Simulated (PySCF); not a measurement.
# Run report: CH$_{4}$FNSi, NMR shielding calculation

System: CH$_{4}$FNSi, SMILES C=N[SiH2]F.
Method: GIAO wB97X/3-21G NMR shielding, non-relativistic, gas phase (PySCF 2.14.0).

The geometry comes from this level: GFN2-xTB. It belongs to a series of runs on one base structure; here: wB97X/3-21G; aux def2-universal-jkfit; conv 1e-06. Figures and captions count atoms from 1; the log counts them from 0 in places.

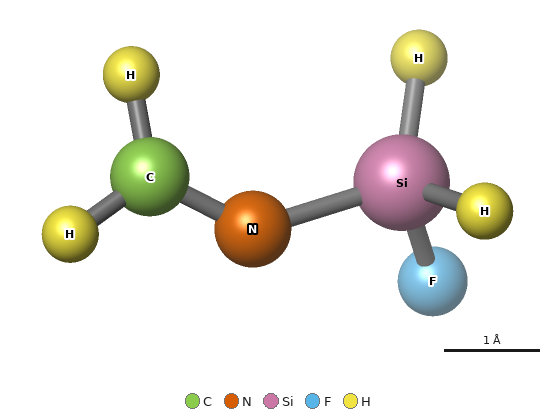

Fig. 1: The input geometry (ball-and-stick view, seen at a tilt). Bond lengths as drawn: C–H 1.09 Å, C–N 1.25 Å, F–Si 1.60 Å, H–Si 1.45 to 1.46 Å and N–Si 1.72 Å.

Input file
```
{"job": {"kind": "nmr", "xc": "wB97X", "basis": "3-21G", "pop": false, "scf": {"aux": "def2-universal-jkfit", "conv": 1e-06}}, "charge": 0, "multiplicity": 1}
C      1.538795    -0.310888    -0.162566
N      0.472295     0.274716    -0.426712
Si    -1.140288     0.268344     0.162006
F     -2.005769     0.194789    -1.187349
H      2.437326    -0.056067    -0.720130
H      1.656937    -1.085342     0.601565
H     -1.613106    -0.856440     0.957722
H     -1.337132     1.580301     0.750899
```

The first line tells a small driver script what to run in PySCF; the rest is the geometry in Å.

Machine: 1 CPU thread, shared host.

Launched with:
```bash
OMP_NUM_THREADS=1 python <driver script> task.json out
```

Log
```
final grid: 67224 points
cycle   1  E = -481.8630552424  dE =  1.581e-01  |g| = 6.496e-01  |ddm| = 2.540e+00
cycle   2  E = -481.8721569258  dE = -9.102e-03  |g| = 7.078e-01  |ddm| = 1.110e+00
cycle   3  E = -481.9509304590  dE = -7.877e-02  |g| = 3.178e-02  |ddm| = 4.984e-01
cycle   4  E = -481.9511832116  dE = -2.528e-04  |g| = 3.015e-02  |ddm| = 5.318e-02
cycle   5  E = -481.9513602123  dE = -1.770e-04  |g| = 3.875e-03  |ddm| = 2.697e-02
cycle   6  E = -481.9513681507  dE = -7.938e-06  |g| = 1.249e-03  |ddm| = 9.203e-03
cycle   7  E = -481.9513689121  dE = -7.614e-07  |g| = 3.394e-04  |ddm| = 3.107e-03
converged SCF energy = -481.9513689121

GIAO shielding tensors (ppm)
atom      isotropic    diamagn.    paramagn.     s11        s22        s33       span
  0 C       62.342     250.486    -188.144    -13.832     36.999    163.858    177.691
  1 N      -91.100     334.594    -425.695   -483.740    -83.483    293.923    777.663
  2 Si     470.410     873.658    -403.248    426.186    458.402    526.641    100.455
  3 F      422.476     469.118     -46.642    340.748    401.069    525.613    184.866
  4 H       23.760      28.396      -4.635     23.157     23.265     24.860      1.703
  5 H       23.743      29.311      -5.568     21.625     23.776     25.828      4.203
  6 H       27.493      29.900      -2.408     24.011     25.003     33.464      9.453
  7 H       27.310      30.060      -2.749     24.165     24.586     33.180      9.015
```

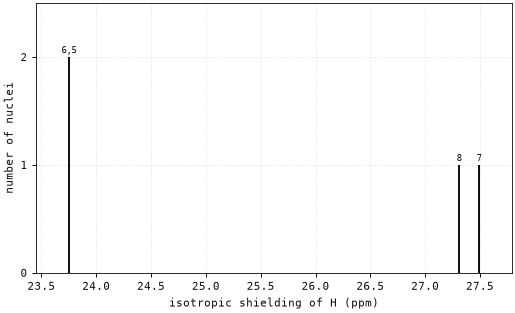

Fig. 2: Isotropic shieldings of the hydrogen nuclei in this fixed geometry, labelled by atom number; shielding grows to the right, so chemical shift grows to the left. The least shielded is H6 (23.7 ppm), the most shielded H7 (27.5 ppm).

Key numbers

- outcome: converged
- total energy: −481.951369 hartree
- HOMO: −9.17 eV
- LUMO: 1.62 eV
- dipole moment: 3.23 D
- isotropic shielding, C: 62.3 ppm
- isotropic shielding, N: −91.1 ppm
- isotropic shielding, Si: 470.4 ppm
- isotropic shielding, F: 422.5 ppm
- isotropic shielding, H: 23.7 to 27.5 ppm
- wall time: 2 s
- peak memory: 0.36 GiB

Remarks

Settings chosen away from the usual ones: wB97X/3-21G; aux def2-universal-jkfit; conv 1e-06.

Hardware: one thread of Intel Xeon Platinum 8488C. The machine was shared with other jobs.
